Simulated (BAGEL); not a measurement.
**HF/3-21G (density fitting with cc-pvqz-jkfit) run of C5H12O (3-methyl-1-butanol)**

Aim: the energy change on altering one bond length of C5H12O (3-methyl-1-butanol) at HF/3-21G (density fitting with cc-pvqz-jkfit), from 2 runs. 

The results are computed with BAGEL 1.2.2.

3 further runs of the same task are left out: 3 that didn't finish. Runs told in other sessions of the task aren't counted.

## (1) Starting point

The species is C5H12O (18 atoms), meant as a singlet with charge 0. SMILES: `CC(C)CCO`. The shape is that of a PBE0-D4/def2-TZVP optimisation. This is one conformer, not always the lowest.

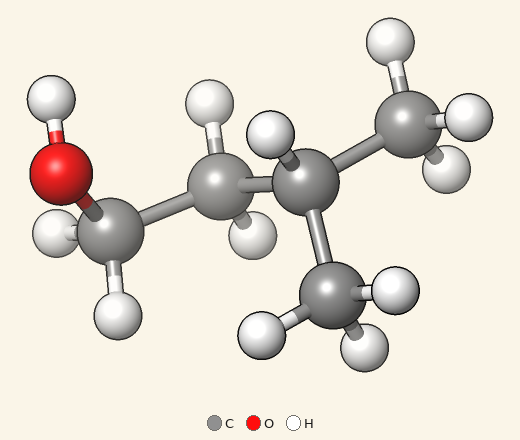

Viewed from a chosen angle; carbon grey, oxygen red, hydrogen white.

## (2) A single-point energy at HF/3-21G (density fitting with cc-pvqz-jkfit)

Contents of calc.json:

```json
{ "bagel" : [

{
  "title" : "molecule",
  "basis" : "3-21g",
  "df_basis" : "cc-pvqz-jkfit",
  "angstrom" : "true",
  "geometry" : [
    { "atom" : "C", "xyz" : [    0.665220,   -0.849030,    1.713110 ] },
    { "atom" : "C", "xyz" : [   -0.159960,   -0.211150,    0.605360 ] },
    { "atom" : "C", "xyz" : [   -1.164260,   -1.205570,    0.041340 ] },
    { "atom" : "C", "xyz" : [    0.757040,    0.354030,   -0.476100 ] },
    { "atom" : "C", "xyz" : [    0.059340,    1.144540,   -1.566740 ] },
    { "atom" : "O", "xyz" : [   -0.688330,    2.238480,   -1.073170 ] },
    { "atom" : "H", "xyz" : [    0.027370,   -1.221630,    2.518620 ] },
    { "atom" : "H", "xyz" : [    1.243040,   -1.696480,    1.329490 ] },
    { "atom" : "H", "xyz" : [    1.371520,   -0.135960,    2.147090 ] },
    { "atom" : "H", "xyz" : [   -0.720750,    0.628070,    1.032860 ] },
    { "atom" : "H", "xyz" : [   -1.830010,   -0.744920,   -0.691010 ] },
    { "atom" : "H", "xyz" : [   -0.651870,   -2.042320,   -0.445600 ] },
    { "atom" : "H", "xyz" : [   -1.789310,   -1.618890,    0.836790 ] },
    { "atom" : "H", "xyz" : [    1.315110,   -0.465990,   -0.947290 ] },
    { "atom" : "H", "xyz" : [    1.511280,    0.998100,   -0.003580 ] },
    { "atom" : "H", "xyz" : [    0.799640,    1.480310,   -2.306060 ] },
    { "atom" : "H", "xyz" : [   -0.658860,    0.517500,   -2.099790 ] },
    { "atom" : "H", "xyz" : [   -0.086200,    2.830890,   -0.615330 ] }
  ]
},
{ "title" : "hf" },
{ "title" : "print", "file" : "orbitals.molden", "orbitals" : "true" }

]}
```

Command:

```sh
BAGEL_NUM_THREADS=1 BAGEL calc.json > calc.out
```

Standard output:

```text
* using 1 threads per process

  ===============================================================
  ===============================================================

  *** Geometry ***

  { "atom" : "C", "xyz" : [      1.257084,     -1.604434,      3.237309 ] },
  { "atom" : "C", "xyz" : [     -0.302281,     -0.399016,      1.143965 ] },
  { "atom" : "C", "xyz" : [     -2.200133,     -2.278197,      0.078121 ] },
  { "atom" : "C", "xyz" : [      1.430598,      0.669020,     -0.899699 ] },
  { "atom" : "C", "xyz" : [      0.112136,      2.162867,     -2.960710 ] },
  { "atom" : "O", "xyz" : [     -1.300755,      4.230114,     -2.027997 ] },
  { "atom" : "H", "xyz" : [      0.051722,     -2.308546,      4.759502 ] },
  { "atom" : "H", "xyz" : [      2.349005,     -3.205883,      2.512372 ] },
  { "atom" : "H", "xyz" : [      2.591797,     -0.256927,      4.057412 ] },
  { "atom" : "H", "xyz" : [     -1.362020,      1.186880,      1.951823 ] },
  { "atom" : "H", "xyz" : [     -3.458218,     -1.407695,     -1.305820 ] },
  { "atom" : "H", "xyz" : [     -1.231856,     -3.859425,     -0.842062 ] },
  { "atom" : "H", "xyz" : [     -3.381306,     -3.059259,      1.581304 ] },
  { "atom" : "H", "xyz" : [      2.485198,     -0.880593,     -1.790119 ] },
  { "atom" : "H", "xyz" : [      2.855905,      1.886136,     -0.006765 ] },
  { "atom" : "H", "xyz" : [      1.511101,      2.797380,     -4.357822 ] },
  { "atom" : "H", "xyz" : [     -1.245065,      0.977933,     -3.968028 ] },
  { "atom" : "H", "xyz" : [     -0.162894,      5.349607,     -1.162805 ] },

  Number of auxiliary basis functions:     1248

  Since a DF basis is specified, we compute 2- and 3-index integrals:
    o Being stored without compression. Storage requirement is 0.061 GB

  Number of basis functions:       78
  Number of electrons      :       50

    * METHOD: MOLECULE                             2.39

  *** RHF ***

  === Nuclear Repulsion ===
   259.4406908512

      * DIIS with orbital gradients will be used.

  === RHF iteration (3-21g) ===
      0       -269.52833241          0.01775150           0.30
      1       -269.65714639          0.00703339           0.31
      2       -269.67898886          0.00177745           0.34
      3       -269.68047503          0.00029277           0.29
      4       -269.68052246          0.00005884           0.32
      5       -269.68052580          0.00001186           0.30
      6       -269.68052594          0.00000505           0.30
      7       -269.68052595          0.00000111           0.30
      8       -269.68052596          0.00000015           0.30
      9       -269.68052596          0.00000006           0.30
     10       -269.68052596          0.00000002           0.31
     11       -269.68052596          0.00000000           0.30
    * SCF iteration converged.

    * Permanent dipole moment:
           (   -0.720295,     0.108494,    -0.124264) a.u.

    * METHOD: HF                                   4.31

    * METHOD: PRINT                                0.02

  ===============================================================
```

It took 6.9 s on 1 thread of Arm Neoverse V1, shared host; peak memory 0.26 GiB.

## (3) The distorted shape at the same level

Contents of input.json:

```json
{ "bagel": [

{
  "title": "molecule",
  "basis": "3-21g",
  "df_basis": "cc-pvqz-jkfit",
  "angstrom": true,
  "geometry": [
    { "atom": "C", "xyz": [       0.977725,      -0.642383,       1.315410 ] },
    { "atom": "C", "xyz": [       0.152545,      -0.004503,       0.207660 ] },
    { "atom": "C", "xyz": [      -0.851755,      -0.998923,      -0.356360 ] },
    { "atom": "C", "xyz": [       1.069545,       0.560677,      -0.873800 ] },
    { "atom": "C", "xyz": [       0.371845,       1.351187,      -1.964440 ] },
    { "atom": "O", "xyz": [      -0.375825,       2.445127,      -1.470870 ] },
    { "atom": "H", "xyz": [       0.339875,      -1.014983,       2.120920 ] },
    { "atom": "H", "xyz": [       1.555545,      -1.489833,       0.931790 ] },
    { "atom": "H", "xyz": [       1.684025,       0.070687,       1.749390 ] },
    { "atom": "H", "xyz": [      -0.408245,       0.834717,       0.635160 ] },
    { "atom": "H", "xyz": [      -1.517505,      -0.538273,      -1.088710 ] },
    { "atom": "H", "xyz": [      -0.339365,      -1.835673,      -0.843300 ] },
    { "atom": "H", "xyz": [      -1.789310,      -1.618890,       0.836790 ] },
    { "atom": "H", "xyz": [       1.627615,      -0.259343,      -1.344990 ] },
    { "atom": "H", "xyz": [       1.823785,       1.204747,      -0.401280 ] },
    { "atom": "H", "xyz": [       1.112145,       1.686957,      -2.703760 ] },
    { "atom": "H", "xyz": [      -0.346355,       0.724147,      -2.497490 ] },
    { "atom": "H", "xyz": [       0.226305,       3.037537,      -1.013030 ] }
  ]
},

{ "title": "hf" },

{ "title": "print", "file": "orbitals.molden", "orbitals": true }

]}
```

Command:

```sh
BAGEL_NUM_THREADS=1 BAGEL input.json > input.out
```

Standard output:

```text
* using 1 threads per process

  ===============================================================
  ===============================================================

  *** Geometry ***

  { "atom" : "C", "xyz" : [      1.847632,     -1.213928,      2.485765 ] },
  { "atom" : "C", "xyz" : [      0.288268,     -0.008509,      0.392421 ] },
  { "atom" : "C", "xyz" : [     -1.609584,     -1.887691,     -0.673423 ] },
  { "atom" : "C", "xyz" : [      2.021147,      1.059526,     -1.651243 ] },
  { "atom" : "C", "xyz" : [      0.702685,      2.553373,     -3.712254 ] },
  { "atom" : "O", "xyz" : [     -0.710206,      4.620620,     -2.779541 ] },
  { "atom" : "H", "xyz" : [      0.642271,     -1.918040,      4.007958 ] },
  { "atom" : "H", "xyz" : [      2.939554,     -2.815376,      1.760828 ] },
  { "atom" : "H", "xyz" : [      3.182346,      0.133579,      3.305868 ] },
  { "atom" : "H", "xyz" : [     -0.771471,      1.577387,      1.200278 ] },
  { "atom" : "H", "xyz" : [     -2.867669,     -1.017189,     -2.057364 ] },
  { "atom" : "H", "xyz" : [     -0.641307,     -3.468919,     -1.593606 ] },
  { "atom" : "H", "xyz" : [     -3.381306,     -3.059259,      1.581304 ] },
  { "atom" : "H", "xyz" : [      3.075747,     -0.490087,     -2.541663 ] },
  { "atom" : "H", "xyz" : [      3.446454,      2.276642,     -0.758309 ] },
  { "atom" : "H", "xyz" : [      2.101649,      3.187887,     -5.109366 ] },
  { "atom" : "H", "xyz" : [     -0.654516,      1.368440,     -4.719572 ] },
  { "atom" : "H", "xyz" : [      0.427654,      5.740113,     -1.914349 ] },

  Number of auxiliary basis functions:     1248

  Since a DF basis is specified, we compute 2- and 3-index integrals:
    o Being stored without compression. Storage requirement is 0.061 GB

  Number of basis functions:       78
  Number of electrons      :       50

    * METHOD: MOLECULE                             2.39

  *** RHF ***

  === Nuclear Repulsion ===
   257.5981483905

      * DIIS with orbital gradients will be used.

  === RHF iteration (3-21g) ===
      0       -269.44431378          0.01757558           0.30
      1       -269.57262701          0.00717996           0.30
      2       -269.59575149          0.00180644           0.29
      3       -269.59739363          0.00027710           0.31
      4       -269.59744227          0.00007443           0.29
      5       -269.59744794          0.00001561           0.29
      6       -269.59744821          0.00000714           0.30
      7       -269.59744824          0.00000146           0.33
      8       -269.59744824          0.00000023           0.30
      9       -269.59744825          0.00000009           0.31
     10       -269.59744825          0.00000003           0.30
     11       -269.59744825          0.00000001           0.31
     12       -269.59744825          0.00000000           0.32
    * SCF iteration converged.

    * Permanent dipole moment:
           (   -0.928015,    -0.047378,     0.072458) a.u.

    * METHOD: HF                                   4.56

    * METHOD: PRINT                                0.02

  ===============================================================
```

It took 7.2 s on 1 thread of Arm Neoverse V1, shared host; peak memory 0.26 GiB.

## (4) Outcome

Level: HF/3-21G (density fitting with cc-pvqz-jkfit).

```
                                                          quantity          value
                                         first shape: total energy  -269.68053 Eh
                                        first shape: dipole moment         1.88 D
                                          first shape: HOMO energy      -11.37 eV
                                          first shape: LUMO energy        6.66 eV
                                        first shape: HOMO–LUMO gap       18.03 eV
                                     distorted shape: total energy  -269.59745 Eh
                                    distorted shape: dipole moment         2.37 D
                                      distorted shape: HOMO energy      -10.88 eV
                                      distorted shape: LUMO energy        4.70 eV
                                    distorted shape: HOMO–LUMO gap       15.58 eV
energy change with the C3–H13 bond stretched from 1.093 to 1.639 Å       2.261 eV
```

What this shows: With the C3–H13 bond stretched from 1.093 to 1.639 Å the energy rises by 2.26 eV (52 kcal/mol). The first shape isn't relaxed at this level, so the change isn't measured from a minimum.
